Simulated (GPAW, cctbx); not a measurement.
# Convergence of structure factors with the cutoff: LiO₂

LiO₂ in the cubic space group Fm3̄m; a = 4.674 Å. Three structure factors of the conventional cell, by PBE in GPAW, with cutoffs from 300 eV to 750 eV on a 7 × 7 × 7 mesh. The geometry is the one relaxed with PBE.

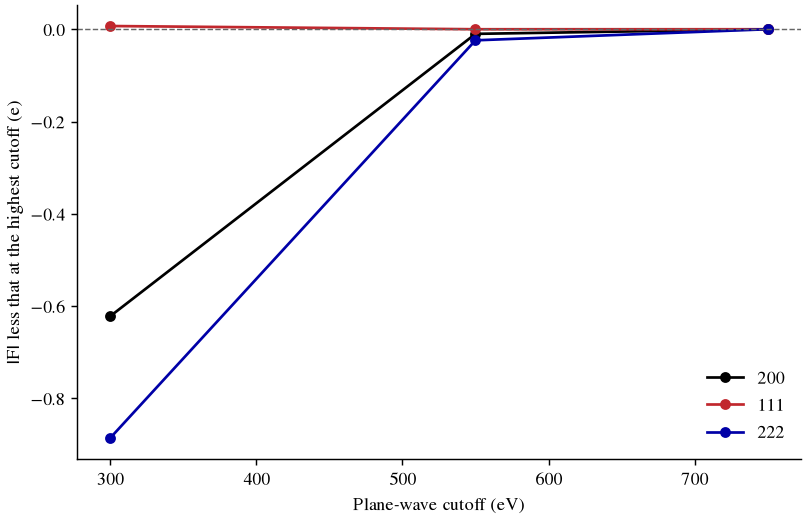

At 300 eV the worst of the three is off by 0.886 e from the last run. At 550 eV, the last step before it, the difference is 0.024 e at most. Bonding changes these structure factors by 0.66, 0.25 and 0.13 e, against which the error of the coarsest run isn't small.

Values given without a source come from calculations.

What the underlying runs cost (LiO2), on shared hosts:

| program | run | level | atoms | k-mesh | cutoff | hardware | runs | wall time |
| --- | --- | --- | --- | --- | --- | --- | --- | --- |
| GPAW | SCF and density | PBE | 3 | 7×7×7 | 550 eV | 4 MPI ranks of Arm Neoverse V2 | 1 | 3.7 s |
| cctbx | structure factors | – | – | – | – | 1 thread of Arm Neoverse V2 | 2 | 0.24 to 0.25 s each |
| GPAW | SCF and density | PBE | 3 | 7×7×7 | 300 eV | 4 MPI ranks of Arm Neoverse V2 | 1 | 3.1 s |
| GPAW | SCF and density | PBE | 3 | 7×7×7 | 750 eV | 4 MPI ranks of Arm Neoverse V2 | 1 | 4.3 s |

Each time is that of one step. Some steps read the files of earlier runs, which need not all be listed here.
